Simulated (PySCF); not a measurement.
C$_{6}$H$_{5}$Cl$_{3}$O$_{2}$Zr (Zr(C5H4COOH)Cl3)

Input

```
{"job": {"kind": "uv", "xc": "B3LYP", "basis": "def2-SVPD", "ip": false, "nstates": 10}, "charge": 0, "multiplicity": 1}
Zr    -0.140089     0.336176    -1.585343
C      0.090130    -0.418114     0.775368
C      0.702878    -1.738975     1.036710
O      0.078414    -2.741238     1.256259
O      2.039116    -1.686739     0.991980
C     -1.302460    -0.214734     0.572880
C     -1.506768     1.159853     0.348953
C     -0.244437     1.813769     0.420856
C      0.741153     0.842675     0.696831
H      2.361908    -2.585448     1.159935
H     -2.048820    -1.008005     0.570009
H     -2.459961     1.640780     0.134321
H     -0.069252     2.879622     0.273517
H      1.811416     1.008478     0.802613
Cl     2.037793     0.902157    -2.271614
Cl    -1.539184     1.691661    -2.896153
Cl    -0.580387    -1.882517    -2.226874
```

Command:

```sh
OMP_NUM_THREADS=1 python probes_run.py task.json out
```

Geometry: PBE0-D3(BJ)/def2-SVP; core potentials replace the inner electrons of Zr.

Method: PySCF, B3LYP/def2-SVPD, SCF density, gas phase, scalar-relativistic core potentials on the heavy atoms.

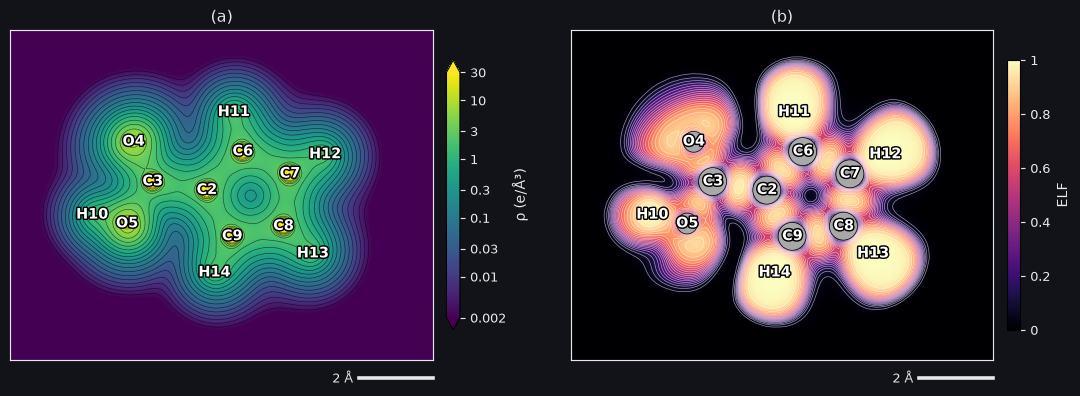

Figure 1. (a) electron density; (b) electron localisation function on the plane of atoms C2, C9 and H14. Grey discs cover the atomic cores in the ELF map.

> What does the map show?

The plane passes through C, O and H nuclei. C–O (1.20 Å): ρ at the midpoint is about 3.4 e/Å³; the ELF peaks at about 0.85 between the atoms: a multiple bond. C–C (1.41 Å): ρ at the midpoint is about 2 e/Å³; the ELF peaks at about 0.95 between the atoms; localised, covalent bonding. O–H (0.97 Å): ρ is about 3.7 e/Å³ halfway; the ELF climbs to about 1 towards the hydrogen, as it does in any bond to H: an ordinary covalent bond to hydrogen. C–O (1.34 Å): ρ at the midpoint is about 2.5 e/Å³; the ELF peaks at about 0.90 between the atoms; a shared but strongly polarised pair. C–C (1.48 Å): ρ at the midpoint is about 1.8 e/Å³; the ELF peaks at about 0.95 between the atoms, as expected for a shared electron pair. The ELF also peaks beside O5 and O4, away from the bonds: lone-pair regions.

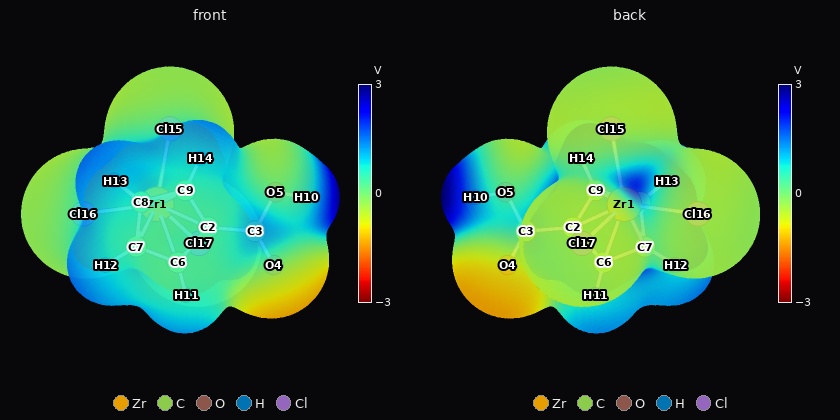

Figure 2. The electrostatic potential painted on the density surface at 0.002 e/bohr³, seen from the front and from behind; red is negative and blue positive.

> Where is the surface potential most negative and most positive?

The most negative region (about −1.4 V, or −32 kcal/mol for a unit charge) lies over O4, the most positive (about +2.8 V, or +65 kcal/mol for a unit charge) over H10. O4 is a likely acceptor of a hydrogen bond.

The TDDFT B3LYP/def2-SVPD run behind this (17 atoms in its input) took 3.3 min of wall time on one thread of Arm Neoverse V1, with a peak memory of 1.6 GiB. The host was shared with other jobs, which can slow a run.
